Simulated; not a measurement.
# 2H-NbSTe monolayer in a perpendicular field

Wanted: the out-of-plane response of the 2H-NbSTe monolayer. A positive field points along +c.

Program: an electronic-structure code. Level of theory: plane-wave DFT, PBE-D3(BJ), built-in PAW. Results are calculated unless marked as measured.

## (1) Set-up

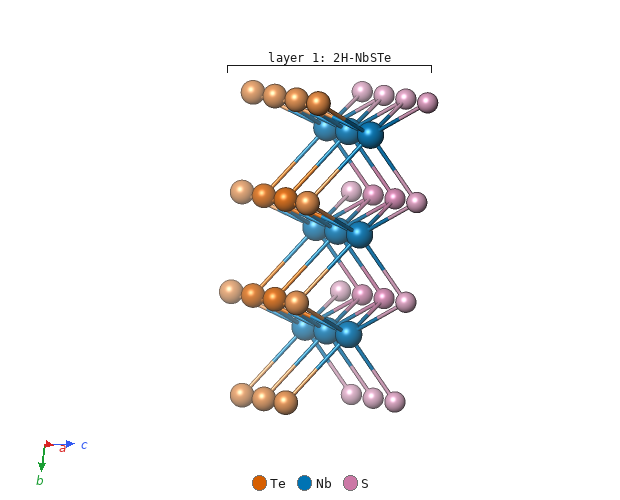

Start, viewed from the side, with the c axis across the page; tellurium orange, niobium blue, sulfur pink. 2×2×1 cells are drawn. Some periodic images of atoms are drawn too.

The cell holds 3 atoms: 1 Te, 1 Nb and 1 S. Its edges and angles: a = 3.620 Å, b = 3.620 Å, c = 37.829 Å, α = 90.0°, β = 90.0°, γ = 120.0°. Vacuum lies along c.

## (2) Relaxation

The starting cell is a guess, so the in-plane lattice and the atoms are relaxed first, with the slab cut off from its images along the normal.

The input, input.yaml:

```yaml
crystal:
  lattice:
    - [3.620432, 0.0, 0.0]
    - [-1.810216, 3.1353860847, 0.0]
    - [0.0, 0.0, 37.8289942633]
  atoms:
    - { symbol: Te, position: [0.3333333333, 0.6666666667, 0.4546776972] }
    - { symbol: Nb, position: [0.0, 0.0, 0.5068968678], spin: 1.0 }
    - { symbol: S, position: [0.3333333333, 0.6666666667, 0.5453223028] }
  periodic: [true, true, false]
magnetization:
  spin_polarized: true
kpoints:
  mp_grid: { grid: [12, 12, 1] }
hamiltonian:
  xc: pbe
  dispersion: d3bj
scf:
  occupations: { method: fermi_dirac, width: 0.05 }
  convergence: { dr2_threshold: 1.0e-09 }
relax:
  f_tol: 0.004
  max_steps: 90
  cell: {}
output:
  write_potential: true
  write_density: true
  volumetric_format: npy
```

Command:

```bash
> dft run input.yaml --threads 2 --pin off --max-ram 3072MiB --backend cpu --events-out ev --progress --plain --runs-dir out
```

Numbers of over 12 decimals in the logs are rounded to 6 here.

What it wrote:

```text
Warning: relax.cell: scf.convergence.dr2_threshold = 1e-9 eV is looser than the 1.66354394539e-10 eV advised for a relaxation that steers and ends on the stress (1e-10 eV for each atom of the cell: 3, times the square of relax.cell.stress_2d_tol = 0.05 N/m over 13.4 Å (the atoms' height at the walk's start and 5 Å past either face), 3.723e-2 GPa, over a crystal's default 0.05). What an SCF threshold leaves in a stress goes as its square root, and in the free energy as the threshold itself, and one threshold admits the most on a small cell: [figures from the program's tests cut] Set scf.convergence.dr2_threshold to 1.66354394539e-10 eV or tighter. [rest of the remark cut]
Engine: dft, x86_64-unknown-linux-gnu
Pseudopotentials: kind: paw
Pseudopotential: Te, paw, valence charge 16, recommended cutoff 420 eV (normal), Te.paw
Pseudopotential: Nb, paw, valence charge 13, recommended cutoff 420 eV (normal), Nb.paw
Pseudopotential: S, paw, valence charge 6, recommended cutoff 420 eV (normal), S.paw
Functional definition: PBE
  parameter kappa = 0.804
  parameter beta = 0.066725
  exchange = pbe_x(kappa = kappa, mu = beta*pi^2/3)
  correlation = pbe_c(beta = beta)
Crystal: 3 atoms, lattice volume = 429.414 Å³
Basis set: ecut = 420 eV, 8275 PW (Γ), exchange–correlation on 50×50×512 points (8 copies of the dense FFT grid, shifted against one another)
Bands: 22, of which v1, the nominal top of the filled ones, is band 18 counted from 1 (17 counted from 0)
Symmetry: 6 space group operations
Space group: P3m1 (ITA 156), of the structure as read, at distance tolerance 7.5e-5 Å
Magnetic group: BNS 156.49 (UNI 1279), of the structure as read, at distance tolerance 7.5e-5 Å
k-points: 19 of 144 (time reversal used)
Non-local potential: Te, projectors of the file, l = 0: 2, l = 1: 2, l = 2: 2, l = 3: 2
Non-local potential: Nb, projectors of the file, l = 0: 3, l = 1: 2, l = 2: 2, l = 3: 1
Non-local potential: S, projectors of the file, l = 0: 2, l = 1: 2, l = 2: 2
PAW form: soft (Blöchl's): semilocal exchange-correlation on the pseudo side does not see the compensation charge
PAW one-centre angular grid: Te, 590 points (default); XC on 64 Gauss nodes
PAW one-centre angular grid: Nb, 590 points (default); XC on 64 Gauss nodes
PAW one-centre angular grid: S, 110 points (default); XC on 64 Gauss nodes
Initial density: superposition of atomic densities (neutral atoms: chi_scale 0, normalization atom)
Starting moments: Σ|m| = 1 μB on 1 of 3 sites
Initial wavefunctions: pseudopotential atomic-orbital guess
Functional: x = pbe(κ = 0.804, μ = 0.219515), c = pbe(β = 0.066725)
SCF iter   1: F=—  HF=-12437.838115 eV  |F-HF|=—  |Δ(HF+E_count)|=         —  Δρ=1.25e-2 (↑1.25e-2 ↓1.03e-2)  dr2=4.17e0  dr2_m=2.26e-2  M=0.761 μB ∫|m|=0.884 μB  β_m=0.30  ethr=3.10e-3  ⟨swp⟩=16.5  Hψ=7062  notcnv=0
Mixer restart at iter 1: flushing history
preconditioner: auto → LDOS  [metal: Δε(μ)=0.059 eV  Ē_g=7.456 eV  σ=0.050 eV  W_gap=0.28  n_scr=20 (ndim 8)  ℏωp=7.4 eV  f_vac=0.794  D(μ)=1.42/eV (n_scr^D=8)]
spin=Collinear: LDOS preconditioning applied to the charge; magnetization (m = ρ↑ − ρ↓) channel mixes plain (no charge-response kernel on spin).
SCF iter   2: F=—  HF=-12437.394569 eV  |F-HF|=—  |Δ(HF+E_count)|=   4.44e-1  Δρ=7.50e-3 (↑7.50e-3 ↓6.39e-3)  dr2=1.29e0  dr2_m=1.04e-2  M=0.757 μB ∫|m|=0.875 μB  β_m=0.47  ethr=3.10e-3  ⟨swp⟩=3.8  Hψ=2084  notcnv=0
SCF iter   3: F=—  HF=-12437.374020 eV  |F-HF|=—  |Δ(HF+E_count)|=   2.05e-2  Δρ=2.42e-3 (↑2.20e-3 ↓2.42e-3)  dr2=6.58e-2  dr2_m=1.56e-3  M=0.732 μB ∫|m|=0.830 μB  β_m=0.55  ethr=3.10e-3  ⟨swp⟩=3.2  Hψ=1671  notcnv=0
SCF iter   4: F=—  HF=-12437.384166 eV  |F-HF|=—  |Δ(HF+E_count)|=         —  Δρ=1.20e-3 (↑1.20e-3 ↓9.31e-4)  dr2=1.69e-2  dr2_m=1.54e-3  M=0.697 μB ∫|m|=0.762 μB  β_m=0.55  ethr=1.88e-4  ⟨swp⟩=3.1  Hψ=1835  notcnv=0
SCF iter   5: F=—  HF=-12437.387354 eV  |F-HF|=—  |Δ(HF+E_count)|=   3.19e-3  Δρ=3.89e-4 (↑3.89e-4 ↓3.36e-4)  dr2=5.97e-4  dr2_m=3.44e-4  M=0.696 μB ∫|m|=0.749 μB  β_m=0.67  ethr=4.81e-5  ⟨swp⟩=2.9  Hψ=1589  notcnv=0
SCF iter   6: F=—  HF=-12437.387951 eV  |F-HF|=—  |Δ(HF+E_count)|=   5.97e-4  Δρ=1.21e-4 (↑1.08e-4 ↓1.21e-4)  dr2=5.68e-5  dr2_m=4.22e-5  M=0.694 μB ∫|m|=0.738 μB  β_m=0.81  ethr=1.71e-6  ⟨swp⟩=3.2  Hψ=1760  notcnv=0
SCF iter   7: F=—  HF=-12437.388017 eV  |F-HF|=—  |Δ(HF+E_count)|=   6.60e-5  Δρ=3.87e-5 (↑2.10e-5 ↓3.87e-5)  dr2=2.99e-5  dr2_m=2.47e-6  M=0.693 μB ∫|m|=0.732 μB  β_m=0.75  ethr=1.62e-7  ⟨swp⟩=3.5  Hψ=1799  notcnv=0
SCF iter   8: F=—  HF=-12437.388017 eV  |F-HF|=—  |Δ(HF+E_count)|=   1.65e-8  Δρ=1.28e-5 (↑1.28e-5 ↓1.21e-5)  dr2=2.71e-7  dr2_m=4.71e-7  M=0.692 μB ∫|m|=0.731 μB  β_m=0.87  ethr=8.55e-8  ⟨swp⟩=2.8  Hψ=1354  notcnv=0
SCF iter   9: F=—  HF=-12437.388019 eV  |F-HF|=—  |Δ(HF+E_count)|=   1.51e-6  Δρ=3.36e-6 (↑3.25e-6 ↓3.36e-6)  dr2=1.32e-7  dr2_m=2.28e-8  M=0.692 μB ∫|m|=0.730 μB  β_m=0.85  ethr=7.75e-10  ⟨swp⟩=3.7  Hψ=2024  notcnv=0
SCF iter  10: F=—  HF=-12437.388019 eV  |F-HF|=—  |Δ(HF+E_count)|=   1.13e-7  Δρ=1.29e-6 (↑1.29e-6 ↓1.22e-6)  dr2=2.34e-8  dr2_m=3.51e-9  M=0.692 μB ∫|m|=0.730 μB  β_m=0.88  ethr=3.77e-10  ⟨swp⟩=2.9  Hψ=1689  notcnv=0
SCF iter  11: F=—  HF=-12437.388019 eV  |F-HF|=—  |Δ(HF+E_count)|=   3.90e-8  Δρ=6.48e-7 (↑4.78e-7 ↓6.48e-7)  dr2=2.91e-9  dr2_m=8.18e-10  M=0.692 μB ∫|m|=0.730 μB  β_m=0.87  ethr=6.68e-11  ⟨swp⟩=3.3  Hψ=1867  notcnv=0
SCF iter  12: F=-12437.388019 eV  HF=-12437.388019 eV  |F-HF|=2.95e-9  |Δ(HF+E_count)|=   4.42e-9  Δρ=2.08e-7 (↑1.84e-7 ↓2.08e-7)  dr2=6.11e-10  dr2_m=6.37e-11  M=0.692 μB ∫|m|=0.730 μB  ethr=2.86e-12  ⟨swp⟩=9.6  Hψ=6688  notcnv=0
SCF 1 converged in 12 iterations: F = -12437.388019 eV  dr2 = 6.11e-10
  greatest PAW one-centre occupation: 0.998 electrons in one spin orbital (limit 2), on the Nb atom at site 1 (counted from 0), in its partial waves of l = 0
relax step   1: F+E_penalty+E_count = -12437.38801890 eV  Δ(F+E_penalty+E_count) = +0.000e0 eV  max|allowed force component| = 1.000e0 eV/Å  Δτ_max = 0.0000 Å  P = -5.108 N/m  Ω = 429.414 Å³  fix = [c, alpha, beta]  reactions: c +0.000 N/m  (12 SCF iters, accepted)
Crystal: 3 atoms, lattice volume = 403.883 Å³
Basis set: ecut = 420 eV, 7849 PW (Γ), exchange–correlation on 50×50×512 points (8 copies of the dense FFT grid, shifted against one another)
Initial density: handed on by an earlier stage of this run
Starting moments: Σ|m| = 1 μB on 1 of 3 sites; this step starts from the density that it was given
Initial wavefunctions: those handed on with the density
[...]
SCF iter  11: F=-12437.551429 eV  HF=-12437.551429 eV  |F-HF|=1.67e-9  |Δ(HF+E_count)|=   1.22e-8  Δρ=1.16e-7 (↑1.03e-7 ↓1.16e-7)  dr2=2.08e-10  dr2_m=1.86e-11  M=0.599 μB ∫|m|=0.613 μB  ethr=2.86e-12  ⟨swp⟩=9.7  Hψ=6909  notcnv=0
SCF 3 converged in 11 iterations: F = -12437.551429 eV  dr2 = 2.08e-10
relax step   3: F+E_penalty+E_count = -12437.55142888 eV  Δ(F+E_penalty+E_count) = -8.463e-2 eV  max|allowed force component| = 1.142e-1 eV/Å  Δτ_max = 0.1003 Å  P = -0.067 N/m  Ω = 398.080 Å³  energy of the carried Pulay correction = +6.567e-4 eV  fix = [c, alpha, beta]  reactions: c -0.000 N/m  (11 SCF iters, accepted)
[...]
relax step   4: F+E_penalty+E_count = -12437.55212887 eV  Δ(F+E_penalty+E_count) = -7.000e-4 eV  max|allowed force component| = 1.453e-2 eV/Å  Δτ_max = 0.0080 Å  P = -0.017 N/m  Ω = 398.784 Å³  energy of the carried Pulay correction = +6.414e-4 eV  fix = [c, alpha, beta]  reactions: c -0.000 N/m  (9 SCF iters, accepted)
[...]
relax step   5: F+E_penalty+E_count = -12437.55213864 eV  Δ(F+E_penalty+E_count) = -9.775e-6 eV  max|allowed force component| = 8.275e-4 eV/Å  Δτ_max = 0.0010 Å  P = +0.000 N/m  Ω = 398.801 Å³  energy of the carried Pulay correction = +6.410e-4 eV  fix = [c, alpha, beta]  reactions: c +0.000 N/m  (6 SCF iters, accepted)
Basis set: ecut = 420 eV, 7741 PW (Γ), exchange–correlation on 48×48×512 points (8 copies of the dense FFT grid, shifted against one another)
Initial wavefunctions: pseudopotential atomic-orbital guess (no wavefunctions were taken with the density)
iter 1 solved again at ethr=1.94e-7 eV; its pass at ethr=3.10e-3 eV (dr2=6.80e-5 eV) is discarded
SCF iter   1: F=—  HF=-12437.551411 eV  |F-HF|=—  |Δ(HF+E_count)|=         —  Δρ=1.71e-5 (↑1.71e-5 ↓1.66e-5)  dr2=7.84e-7  dr2_m=5.36e-9  M=0.587 μB ∫|m|=0.601 μB  β_m=0.65  ethr=1.94e-7  ⟨swp⟩=6.6  Hψ=11327  notcnv=0
preconditioner: auto → LDOS  [metal: Δε(μ)=0.031 eV  Ē_g=7.486 eV  σ=0.050 eV  W_gap=0.15  n_scr=18 (ndim 8)  ℏωp=7.7 eV  f_vac=0.801  D(μ)=2.39/eV (n_scr^D=12)]
spin=Collinear: LDOS preconditioning applied to the charge; magnetization (m = ρ↑ − ρ↓) channel mixes plain (no charge-response kernel on spin).
SCF iter   2: F=—  HF=-12437.551496 eV  |F-HF|=—  |Δ(HF+E_count)|=   8.51e-5  Δρ=5.70e-6 (↑5.70e-6 ↓5.54e-6)  dr2=8.70e-8  dr2_m=9.17e-10  M=0.587 μB ∫|m|=0.601 μB  β_m=0.55  ethr=2.24e-9  ⟨swp⟩=2.7  Hψ=1659  notcnv=0
SCF iter   3: F=—  HF=-12437.551496 eV  |F-HF|=—  |Δ(HF+E_count)|=   1.63e-7  Δρ=1.71e-6 (↑1.71e-6 ↓1.68e-6)  dr2=8.06e-9  dr2_m=1.95e-10  M=0.587 μB ∫|m|=0.601 μB  β_m=0.62  ethr=2.48e-10  ⟨swp⟩=3.9  Hψ=1954  notcnv=0
SCF iter   4: F=—  HF=-12437.551496 eV  |F-HF|=—  |Δ(HF+E_count)|=   4.60e-8  Δρ=3.39e-7 (↑3.34e-7 ↓3.39e-7)  dr2=2.00e-9  dr2_m=5.49e-11  M=0.587 μB ∫|m|=0.601 μB  β_m=0.64  ethr=2.30e-11  ⟨swp⟩=3.9  Hψ=1940  notcnv=0
SCF iter   5: F=—  HF=-12437.551496 eV  |F-HF|=—  |Δ(HF+E_count)|=   6.46e-9  Δρ=1.29e-7 (↑1.29e-7 ↓1.25e-7)  dr2=1.01e-10  dr2_m=2.95e-11  M=0.587 μB ∫|m|=0.601 μB  β_m=0.69  ethr=5.72e-12  ⟨swp⟩=3.2  Hψ=1694  notcnv=0
SCF iter   6: F=-12437.551496 eV  HF=-12437.551496 eV  |F-HF|=9.93e-10  |Δ(HF+E_count)|=  5.49e-10  Δρ=4.90e-8 (↑4.90e-8 ↓4.45e-8)  dr2=7.41e-12  dr2_m=6.20e-12  M=0.587 μB ∫|m|=0.601 μB  ethr=1.00e-12  ⟨swp⟩=10.7  Hψ=6432  notcnv=0
SCF 6 converged in 6 iterations: F = -12437.551496 eV  dr2 = 7.41e-12
relax step   6: F+E_penalty+E_count = -12437.55149605 eV  Δ(F+E_penalty+E_count) = +6.426e-4 eV  max|allowed force component| = 8.150e-4 eV/Å  Δτ_max = 0.0000 Å  P = -0.000 N/m  Ω = 398.801 Å³  fix = [c, alpha, beta]  reactions: c -0.000 N/m  stress off target by 2.04e-4 N/m on what of the cell is left free  SCF on the basis re-selected at this cell (its energy is not comparable with the rows above)  (6 SCF iters)
basis re-selected at this cell: Δ(F+E_penalty+E_count) = +6.426e-4 eV, ΔP = -0.001 N/m vs the last step (what re-selecting the basis moved, of the pressure what is left beyond the Pulay correction that the steps carried, after the strain that the cell walked since its last selection, with what the two solves' SCF thresholds leave and, on support functions, any second-order correction that the steps lacked; it is no measure of the basis error at this ecutwfc). The dense FFT grid was sized anew with the basis: this SCF ran on 24×24×256 points, the steps before it on 25×25×256, so part of this shift can come from that change (see relax.cell in the input reference). [rest of the remark cut]
WARN: The output density's exchange-correlation potential varies sharply where the density is thin. Do not read a vacuum level from v_tot or v_xc, or from such a field of the output density. On a cell that repeats whose density bears no net charge and no dipole along the vacuum's axis use v_es (v_loc + v_h of the components); under efield.dipole_correction with no amplitude use v_es + v_field, which holds any externa [...]
SCF converged after 6 iterations
Magnetization: 0.5872 μB (17.7936 up, 17.2064 down)
Absolute magnetization: 0.6012 μB (∫|ρ↑−ρ↓|, with the PAW one-centre terms)
Spin contamination: 0.0028 ħ² per cell (⟨S²⟩ above its minimum at these occupations)
Per-site moments (μB) at R_I (Å): [(0.017871, 1.162030), (0.271111, 1.014512), (0.040965, 1.014512)]
Free energy (F): -12437.551496 eV
Harris-Foulkes:  -12437.551496 eV  (|F-HF|=9.93e-10)
Internal energy: -12437.531760 eV  (E = F + TS)
E sigma→0 (E₀):  -12437.541628 eV
Entropy (-TS):   -0.019736 eV (-6.579 meV/atom)
Fermi energy:    -5.170413 eV
--- Per-component energies (eV) ---
  E_band       = -924.603126
  E_kinetic    = 682.179211
  E_local      = -84649.265971  (includes V_loc(G=0)·N_el)
  E_nonlocal   = -162.340432
  E_hartree    = 42051.049466
  E_xc         = -397.236281
  E_vxc        = -404.919944  (∫ρ·V_xc dr)
  E_paw        = -8336.077706  (= ΣΔE_a)
  E_vpaw       = -492.354835  (= ΣTr[D̂ρ^β])
  E_aug_tail   = -0.000166  (compensation charges beyond the density's cutoff)
  E_ewald      = 38375.198854
  E_disp       = -1.038736  (pairwise vdW)
  E_smearing   = -0.019736  (= −TS)
  E_closure    = 0.000000  (closes the sum)
  Σ components = -12437.551496   (vs F -12437.551496, Δ=0.00e0)
--- Forces (eV/Å), atoms counted from 1 ---
  atom   1  Te     0.00000000    -0.00000000    -0.00014605
  atom   2  Nb     0.00000000    -0.00000000    -0.00066838
  atom   3  S     -0.00000000    -0.00000000     0.00081529
  max |Σ_I F_I| component: 8.64e-7 eV/Å
--- 2D stress c σ (N/m, compression-positive) ---
       -0.000204       0.000000       0.000000
        0.000000      -0.000204       0.000000
        0.000000       0.000000      -0.000000
  P = ½ c Tr σ = -0.0002 N/m
--- Band table (eV; the first three rows and the last of 38) ---
  k-point 0 ↑: bands = [... 14 lower, -7.3057, -5.7194, -5.7194, -4.4920, -2.3995, -2.3995, -1.8409, -1.8409]
  k-point 1 ↑: bands = [... 14 lower, -7.2398, -5.9021, -5.8004, -4.5816, -2.5216, -2.3156, -2.2768, -1.9313]
  k-point 2 ↑: bands = [... 14 lower, -7.3002, -6.3639, -5.9405, -4.9093, -3.1189, -2.4740, -2.3475, -1.7830]
  k-point 18 ↓: bands = [... 14 lower, -8.4454, -8.0360, -6.7933, -4.8039, -3.3906, -2.2317, -1.6210, -0.6199]
  the weakly bound empty levels are not read free of the cell's end (no_gap_told)
--- Relaxed structure (5 steps of the walk, 5 accepted, 1 SCFs on fresh bases) ---
  F+E_penalty+E_count = -12437.55149605 eV   max|allowed force component| = 8.150e-4 eV/Å   (the final SCF, on the basis selected at the relaxed cell)
  cell:  # Å, volume = 398.8010 Å³
    - [3.488996, -9.728254080892994e-18, 0]
    - [-1.744498, 3.021559, 0]
    - [0, 0, 37.8289942633]
  atoms:
    - { symbol: Te, position: [0.333333, 0.666667, 0.455161] }
    - { symbol: Nb, position: [0, -3.700743415524894e-17, 0.507218] }
    - { symbol: S, position: [0.333333, 0.666667, 0.544519] }
```

Run time: 88 s. Hardware: 2 threads of Intel Xeon 6975P-C (Granite Rapids), shared host; peak memory 0.84 GiB.

Step by step:

```csv
step,energy less that of the first step (eV),largest force component (eV/Å),volume (Å³)
1,0.0000,1.0001,429.41
2,-0.0788,1.3887,403.88
3,-0.1634,0.1142,398.08
4,-0.1641,0.0145,398.78
5,-0.1641,0.0008,398.80
6*,-0.1635,0.0008,398.80
```

Relaxation steps marked * repeat the geometry before them on a plane-wave basis chosen anew for their cell, so energy and pressure can jump there.

The run keeps the 6 symmetry operations that it works with, so distortions that break them were not tested.

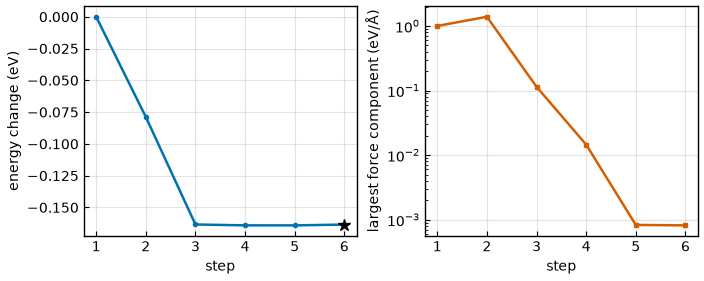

Energy and largest force along the relaxation. Stars mark steps on a basis chosen anew.

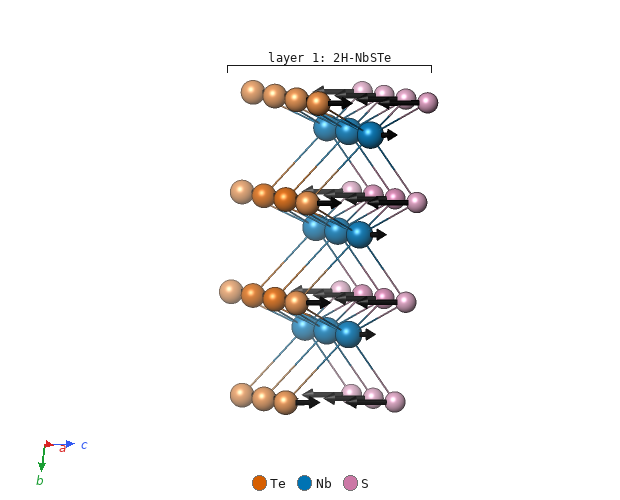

Displacements in the relaxation, exaggerated, measured against the changing cell; the longest in the cell stands for 0.03 Å. 2×2×1 cells are drawn. Some periodic images of atoms are drawn too.

```csv
cell as run,before,after,change
a (Å),3.620,3.489,-3.6 %
b (Å),3.620,3.489,-3.6 %
```

The atoms that moved most (Å, along periodic axes as changes of fractional coordinates times the final cell, across vacuum about the mean position):

```csv
atom,dx,dy,dz,length
S3,0.000,0.000,-0.030,0.030
Te1,0.000,0.000,0.018,0.018
Nb2,0.000,0.000,0.012,0.012
```

Final coordinates:

```
Te Nb S
1.0
     3.48900    0.00000    0.00000
    -1.74450    3.02156    0.00000
     0.00000    0.00000   37.82899
Te Nb S
1 1 1
Cartesian
  0.0000 2.0144 17.2183
  0.0000 0.0000 19.1875
  0.0000 2.0144 20.5986
```

This step gave:

```yaml
energy_at_zero_smearing: -12437.5416 eV
total_moment: 0.5872 μB
site_moments: 0.01787, 0.2711, 0.04097 μB
```

Site moment by atom:

```csv
atom,site moment (μB)
Te1,0.018
Nb2,0.271
S3,0.041
```

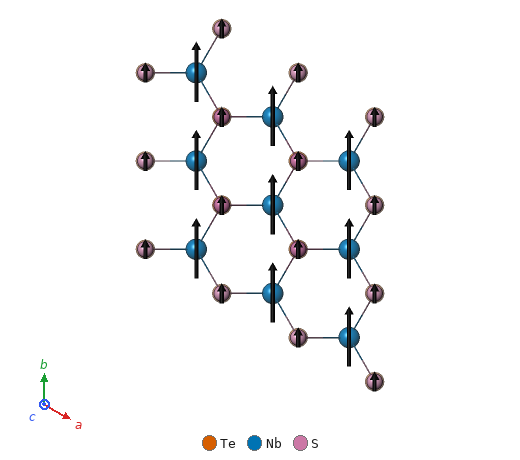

Site moment as arrows, the longest 0.271 μB. Up and down stand for the sign. Arrows give size and sign along the axis of quantisation, drawn up and down the page. Each arrow also spans its atom, so small moments look longer than they are. 2×2×1 cells are drawn. Some periodic images of atoms are drawn too.

The lattice constant a goes from 3.620 to 3.489 Å.

(Continued in part 2 of 2.)

[Logs are printed without paths, hosts, clocks, repeated set-up lines and the standing remarks that a program may print on its own settings, such as how far it seeks lower states.]

[Hosts, paths, dates, database ids (printed as entryN), source tags and the programs' standing remarks are cut or masked in the printed files.]

[Maps of the electrostatic potential energy from the program leave out the sawtooth potential of an applied field or a dipole correction, so their vacuum need not be flat; planar profiles and work functions include it.]
